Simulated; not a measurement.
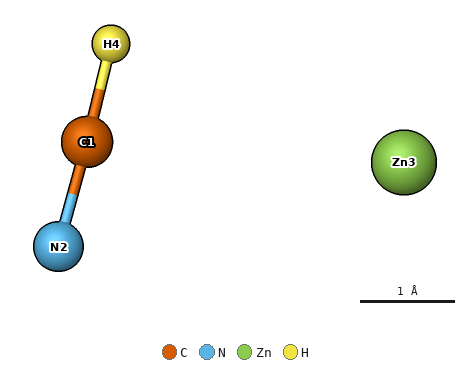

Figure 1. The starting structure (ball-and-stick view, seen on its broad side; atoms are numbered from 1 in the order of the input). Sticks mark near contacts. Bond lengths as drawn: C–H 1.09 Å and C–N 1.17 Å.

**Geometry relaxation of CHNZn**

CHNZn, computed with RKS PBE-D4/def2-TZVP.

Figures and captions count atoms from 1; the log counts them from 0 in places.

## Log
```
The last accepted step is kept in [file] (removed where the run ends without a failure and the disk answers)
Engine: dft, aarch64-unknown-linux-gnu
Functional definition: PBE
  parameter kappa = 0.804
  parameter beta = 0.06672455060314922
  exchange = pbe_x(kappa = kappa, mu = beta*pi^2/3)
  correlation = pbe_c(beta = beta)
839 factors; their error is unknown
mean field evaluation 1: about -50936.2002 eV, gradient 8.4e1 eV
mean field evaluation 2: about -50623.9356 eV, gradient 2.1e2 eV
mean field evaluation 4: about -50952.0958 eV, gradient 1.5e1 eV
mean field evaluation 8: about -50952.6954 eV, gradient 9.5e-1 eV
mean field evaluation 16: about -50952.6818 eV, gradient 3.8e-3 eV
mean field -50952.68180066 eV, -1872.4765192061 hartree, gradient 2.0e-5 eV, S^2 0.000000; 0 other end points of the search recorded, 0 dependent functions left out
the calculation of the forces begins
reference -50952.68183482 eV, -1872.4765204615 hartree; 22, 22 occupied and 94, 94 virtual orbitals, 839 factors
relax step   1: F+E_penalty+E_count = -50952.74392094 eV  Δ(F+E_penalty+E_count) = +0.000e0 eV  max|allowed force component| = 8.582e-1 eV/Å  Δτ_max = 0.0000 Å  (32 SCF iters, accepted)
these checks for a lower state are left out or cut short: starts, cluster_reference, orbital_swaps, neighbouring_geometries, increment
839 factors; their error is unknown
mean field -50952.69014433 eV, -1872.4768258302 hartree, gradient 2.0e-5 eV, S^2 0.000000; 0 other end points of the search recorded, 0 dependent functions left out
the calculation of the forces begins
reference -50952.69017855 eV, -1872.4768270879 hartree; 22, 22 occupied and 94, 94 virtual orbitals, 839 factors
relax step   2: F+E_penalty+E_count = -50952.75160341 eV  Δ(F+E_penalty+E_count) = -7.682e-3 eV  max|allowed force component| = 9.944e-2 eV/Å  Δτ_max = 0.0183 Å  (32 SCF iters, accepted)
these checks for a lower state are left out or cut short: starts, cluster_reference, orbital_swaps, neighbouring_geometries, increment
839 factors; their error is unknown
mean field evaluation 32: about -50952.6930 eV, gradient 2.8e-1 eV
mean field -50952.69313179 eV, -1872.4769356176 hartree, gradient 8.7e-6 eV, S^2 0.000000; 0 other end points of the search recorded, 0 dependent functions left out
the calculation of the forces begins
reference -50952.69316615 eV, -1872.4769368802 hartree; 22, 22 occupied and 94, 94 virtual orbitals, 839 factors
relax step   3: F+E_penalty+E_count = -50952.75346758 eV  Δ(F+E_penalty+E_count) = -1.864e-3 eV  max|allowed force component| = 6.976e-2 eV/Å  Δτ_max = 0.0291 Å  (33 SCF iters, accepted)
these checks for a lower state are left out or cut short: starts, cluster_reference, orbital_swaps, neighbouring_geometries, increment
839 factors; their error is unknown
mean field -50952.69996486 eV, -1872.4771867279 hartree, gradient 2.2e-5 eV, S^2 0.000000; 0 other end points of the search recorded, 0 dependent functions left out
the calculation of the forces begins
reference -50952.69999962 eV, -1872.4771880057 hartree; 22, 22 occupied and 94, 94 virtual orbitals, 839 factors
relax step   4: F+E_penalty+E_count = -50952.75674786 eV  Δ(F+E_penalty+E_count) = -3.280e-3 eV  max|allowed force component| = 6.997e-2 eV/Å  Δτ_max = 0.0914 Å  (31 SCF iters, accepted)
these checks for a lower state are left out or cut short: starts, cluster_reference, orbital_swaps, neighbouring_geometries, increment
839 factors; their error is unknown
mean field -50952.70331757 eV, -1872.4773099379 hartree, gradient 2.3e-5 eV, S^2 0.000000; 0 other end points of the search recorded, 0 dependent functions left out
the calculation of the forces begins
reference -50952.70335259 eV, -1872.4773112250 hartree; 22, 22 occupied and 94, 94 virtual orbitals, 839 factors
relax step   5: F+E_penalty+E_count = -50952.75768084 eV  Δ(F+E_penalty+E_count) = -9.330e-4 eV  max|allowed force component| = 1.874e-2 eV/Å  Δτ_max = 0.0630 Å  (33 SCF iters, accepted)
these checks for a lower state are left out or cut short: starts, cluster_reference, orbital_swaps, neighbouring_geometries, increment
839 factors; their error is unknown
mean field -50952.70423255 eV, -1872.4773435628 hartree, gradient 8.5e-6 eV, S^2 0.000000; 0 other end points of the search recorded, 0 dependent functions left out
the calculation of the forces begins
reference -50952.70426765 eV, -1872.4773448528 hartree; 22, 22 occupied and 94, 94 virtual orbitals, 839 factors
relax step   6: F+E_penalty+E_count = -50952.75776799 eV  Δ(F+E_penalty+E_count) = -8.714e-5 eV  max|allowed force component| = 7.737e-3 eV/Å  Δτ_max = 0.0221 Å  (33 SCF iters, accepted)
these checks for a lower state are left out or cut short: starts, cluster_reference, orbital_swaps, neighbouring_geometries, increment
839 factors; their error is unknown
mean field evaluation 64: about -50952.7044 eV, gradient 8.3e-6 eV
mean field -50952.70441635 eV, -1872.4773503173 hartree, gradient 8.3e-6 eV, S^2 0.000000; 0 other end points of the search recorded, 0 dependent functions left out
the calculation of the forces begins
reference -50952.70445147 eV, -1872.4773516079 hartree; 22, 22 occupied and 94, 94 virtual orbitals, 839 factors
relax step   7: F+E_penalty+E_count = -50952.75778196 eV  Δ(F+E_penalty+E_count) = -1.398e-5 eV  max|allowed force component| = 5.267e-3 eV/Å  Δτ_max = 0.0053 Å  (32 SCF iters, accepted)
these checks for a lower state are left out or cut short: starts, cluster_reference, orbital_swaps, neighbouring_geometries, increment
839 factors; their error is unknown
mean field -50952.70444177 eV, -1872.4773512516 hartree, gradient 8.1e-6 eV, S^2 0.000000; 0 other end points of the search recorded, 0 dependent functions left out
the calculation of the forces begins
reference -50952.70447689 eV, -1872.4773525423 hartree; 22, 22 occupied and 94, 94 virtual orbitals, 839 factors
relax step   8: F+E_penalty+E_count = -50952.75778896 eV  Δ(F+E_penalty+E_count) = -6.998e-6 eV  max|allowed force component| = 1.579e-2 eV/Å  Δτ_max = 0.0051 Å  (32 SCF iters, accepted)
these checks for a lower state are left out or cut short: starts, cluster_reference, orbital_swaps, neighbouring_geometries, increment
839 factors; their error is unknown
mean field -50952.70438741 eV, -1872.4773492539 hartree, gradient 8.2e-6 eV, S^2 0.000000; 0 other end points of the search recorded, 0 dependent functions left out
the calculation of the forces begins
reference -50952.70442253 eV, -1872.4773505445 hartree; 22, 22 occupied and 94, 94 virtual orbitals, 839 factors
relax step   9: F+E_penalty+E_count = -50952.75779867 eV  Δ(F+E_penalty+E_count) = -9.709e-6 eV  max|allowed force component| = 1.460e-2 eV/Å  Δτ_max = 0.0057 Å  (32 SCF iters, accepted)
these checks for a lower state are left out or cut short: starts, cluster_reference, orbital_swaps, neighbouring_geometries, increment
839 factors; their error is unknown
mean field -50952.70422481 eV, -1872.4773432784 hartree, gradient 8.3e-6 eV, S^2 0.000000; 0 other end points of the search recorded, 0 dependent functions left out
the calculation of the forces begins
reference -50952.70425992 eV, -1872.4773445686 hartree; 22, 22 occupied and 94, 94 virtual orbitals, 839 factors
relax step  10: F+E_penalty+E_count = -50952.75780822 eV  Δ(F+E_penalty+E_count) = -9.547e-6 eV  max|allowed force component| = 3.212e-3 eV/Å  Δτ_max = 0.0104 Å  (32 SCF iters, accepted)
these checks for a lower state are left out or cut short: starts, cluster_reference, orbital_swaps, neighbouring_geometries, increment
839 factors; their error is unknown
mean field -50952.70421217 eV, -1872.4773428138 hartree, gradient 8.3e-6 eV, S^2 0.000000; 0 other end points of the search recorded, 0 dependent functions left out
the calculation of the forces begins
reference -50952.70424728 eV, -1872.4773441041 hartree; 22, 22 occupied and 94, 94 virtual orbitals, 839 factors
relax step  11: F+E_penalty+E_count = -50952.75780951 eV  Δ(F+E_penalty+E_count) = -1.291e-6 eV  max|allowed force component| = 1.709e-3 eV/Å  Δτ_max = 0.0059 Å  (32 SCF iters, accepted)
839 factors; their error is unknown
mean field evaluation 96: about -50952.7042 eV, gradient 7.7e-5 eV
```

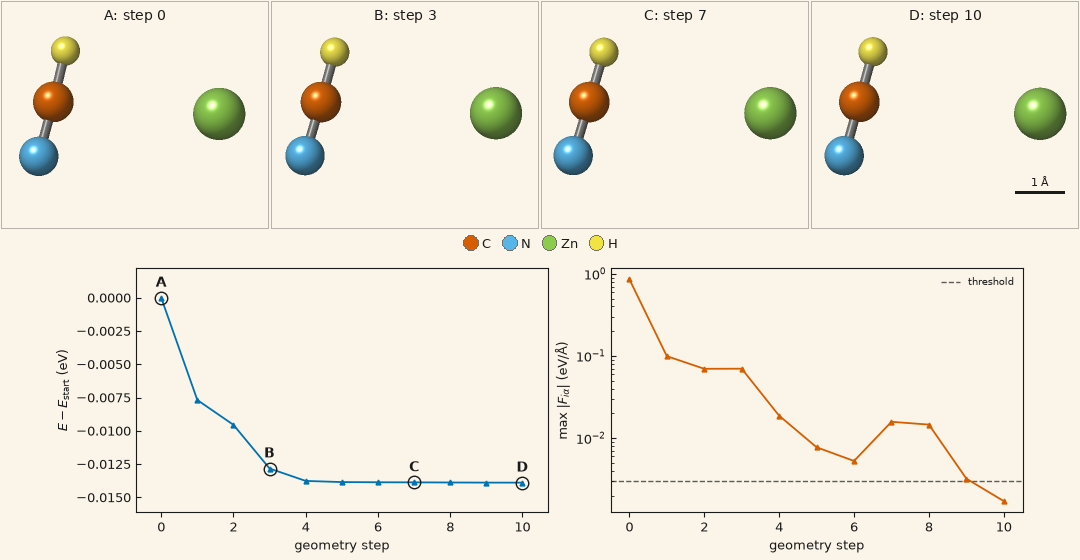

Figure 2. Frames of the relaxation (ball-and-stick view, seen at a tilt) above the curves, on which the letters mark them (the first geometry is step 0 here and step 1 in the log).

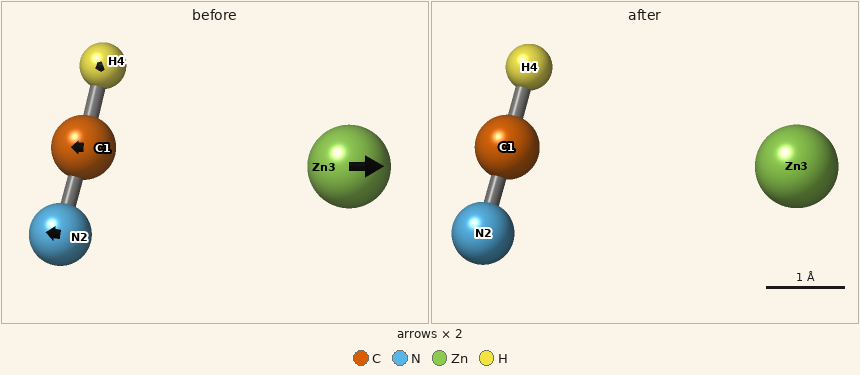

Figure 3. Before (left) and after (right) the relaxation, at one scale (ball-and-stick view, seen at a tilt). The black arrows give the displacements, magnified 2 times. The largest move after the best rigid fit is that of Zn3, 0.23 Å. By element the largest moves are Zn 0.23 Å, N 0.10 Å, C 0.08 Å, H 0.05 Å. Among the contacts that change: C1–H4 1.087 → 1.076 Å, C1–N2 1.168 → 1.159 Å. After 10 geometry steps the energy has fallen by 0.014 eV. The largest force component goes from 0.86 to 0.0017 eV/Å. (Atoms are counted from 1 in the order of the input.)

```
mean field -50952.70421217 eV, -1872.4773428138 hartree, gradient 2.5e-5 eV, S^2 0.000000; 1 other end points of the search recorded, 0 dependent functions left out
the calculation of the forces begins
reference -50952.70424728 eV, -1872.4773441041 hartree; 22, 22 occupied and 94, 94 virtual orbitals, 839 factors
Total energy: -50952.75784462 eV, -1872.4793137701 hartree
Atom 0 at    -0.462987     0.705276    -0.337320 Å, force     0.000092     0.000262    -0.000037 eV/Å
Atom 1 at    -1.511506     0.229364    -0.467196 Å, force    -0.001710    -0.000858    -0.000196 eV/Å
Atom 2 at     1.522927    -2.149965     1.004130 Å, force     0.000019     0.000001     0.000004 eV/Å
Atom 3 at     0.507065     1.155025    -0.219914 Å, force     0.001599     0.000595     0.000228 eV/Å
Dipole moment:     0.516912     0.213990     0.070045 e Å
```

## Trajectory as extended XYZ (Å, eV, eV/Å), 11 frames, from step=1 to step=11
```
4
Properties=species:S:1:pos:R:3:forces:R:3 step=1 energy=-50952.74392
C    -0.4162    0.6449   -0.3075   -0.5251  -0.1794  -0.0841
N    -1.4676    0.1525   -0.4336    0.8582   0.4044   0.1029
Zn    1.3884   -1.9881    0.9225    0.0295  -0.0399   0.0192
H     0.5508    1.1304   -0.2016   -0.3626  -0.1852  -0.0380
4
Properties=species:S:1:pos:R:3:forces:R:3 step=2 energy=-50952.75160
C    -0.4206    0.6493   -0.3100    0.0611   0.0869  -0.0110
N    -1.4660    0.1646   -0.4367    0.0118   0.0042   0.0024
Zn    1.4009   -1.9999    0.9291    0.0265  -0.0364   0.0174
H     0.5412    1.1258   -0.2027   -0.0994  -0.0547  -0.0088
4
Properties=species:S:1:pos:R:3:forces:R:3 step=3 energy=-50952.75347
C    -0.4264    0.6567   -0.3136    0.0158   0.0556  -0.0132
N    -1.4733    0.1780   -0.4425   -0.0698  -0.0355  -0.0070
Zn    1.4202   -2.0190    0.9396    0.0213  -0.0297   0.0141
H     0.5350    1.1241   -0.2038    0.0327   0.0096   0.0061
4
Properties=species:S:1:pos:R:3:forces:R:3 step=4 energy=-50952.75675
C    -0.4470    0.6782   -0.3253   -0.0003   0.0312  -0.0097
N    -1.5009    0.2176   -0.4611   -0.0700  -0.0391  -0.0063
Zn    1.4804   -2.0793    0.9726    0.0083  -0.0125   0.0058
H     0.5231    1.1233   -0.2066    0.0620   0.0204   0.0102
4
Properties=species:S:1:pos:R:3:forces:R:3 step=5 energy=-50952.75768
C    -0.4616    0.6933   -0.3334    0.0006   0.0187  -0.0054
N    -1.5203    0.2435   -0.4736   -0.0038  -0.0094   0.0018
Zn    1.5214   -2.1213    0.9954    0.0018  -0.0036   0.0015
H     0.5160    1.1243   -0.2087    0.0014  -0.0057   0.0021
4
Properties=species:S:1:pos:R:3:forces:R:3 step=6 energy=-50952.75777
C    -0.4664    0.6994   -0.3365   -0.0046   0.0077  -0.0034
N    -1.5256    0.2509   -0.4771    0.0029  -0.0040   0.0019
Zn    1.5348   -2.1370    1.0034   -0.0001  -0.0009   0.0002
H     0.5128    1.1264   -0.2101    0.0018  -0.0028   0.0013
4
Properties=species:S:1:pos:R:3:forces:R:3 step=7 energy=-50952.75778
C    -0.4671    0.7015   -0.3373    0.0003   0.0053  -0.0014
N    -1.5251    0.2499   -0.4767   -0.0003  -0.0034   0.0009
Zn    1.5363   -2.1418    1.0052   -0.0004  -0.0003   0.0000
H     0.5115    1.1300   -0.2115    0.0005  -0.0016   0.0006
4
Properties=species:S:1:pos:R:3:forces:R:3 step=8 energy=-50952.75779
C    -0.4670    0.7037   -0.3379   -0.0158  -0.0124  -0.0005
N    -1.5228    0.2458   -0.4749    0.0155   0.0087   0.0015
Zn    1.5346   -2.1445    1.0055   -0.0004   0.0000  -0.0001
H     0.5107    1.1347   -0.2131    0.0007   0.0038  -0.0009
4
Properties=species:S:1:pos:R:3:forces:R:3 step=9 energy=-50952.75780
C    -0.4660    0.7041   -0.3377    0.0146   0.0024   0.0030
N    -1.5198    0.2416   -0.4729   -0.0108  -0.0033  -0.0018
Zn    1.5315   -2.1460    1.0052   -0.0003   0.0000  -0.0001
H     0.5098    1.1400   -0.2148   -0.0035   0.0009  -0.0011
4
Properties=species:S:1:pos:R:3:forces:R:3 step=10 energy=-50952.75781
C    -0.4637    0.7041   -0.3372    0.0024   0.0032  -0.0003
N    -1.5143    0.2335   -0.4691   -0.0013  -0.0017   0.0001
Zn    1.5252   -2.1475    1.0040    0.0000  -0.0002   0.0000
H     0.5083    1.1495   -0.2180   -0.0011  -0.0014   0.0001
4
Properties=species:S:1:pos:R:3:forces:R:3 step=11 energy=-50952.75781
C    -0.4630    0.7053   -0.3373    0.0001   0.0003   0.0000
N    -1.5115    0.2294   -0.4672   -0.0017  -0.0009  -0.0002
Zn    1.5229   -2.1500    1.0041    0.0000   0.0000   0.0000
H     0.5071    1.1550   -0.2199    0.0016   0.0006   0.0002
```

The run was set up as follows.

## Input file
```yaml
crystal:
  periodic: [false, false, false]
  atoms:
    - { symbol: C, position_ang: [-0.416206, 0.644937, -0.307545] }
    - { symbol: "N", position_ang: [-1.467568, 0.152497, -0.433616] }
    - { symbol: Zn, position_ang: [1.388442, -1.988142, 0.922482] }
    - { symbol: H, position_ang: [0.550832, 1.130409, -0.201621] }
basis:
  gaussian: { orbitals: def2-TZVP }
hamiltonian:
  xc: pbe
  dispersion: d4
output:
  forces: true
relax:
  f_tol: 0.003
  max_steps: 120
```

Launched with:
```bash
dft run input.yaml --threads 1 --pin off --max-ram 2560MiB --backend cpu --events-out ev --progress --plain --runs-dir out
```

## Key numbers

```json
{"quantity": "outcome", "value": "converged"}
{"quantity": "total energy", "value": "−50952.7578 eV"}
{"quantity": "mean-field energy", "value": "−50952.7042 eV"}
{"quantity": "largest force (length of the vector) at the end", "value": "0.002 eV/Å"}
{"quantity": "hardware", "value": "1 thread of Arm Neoverse V1, 24 GiB of memory available, shared host"}
{"quantity": "wall time", "value": "28 s"}
{"quantity": "peak memory", "value": "0.17 GiB"}
```
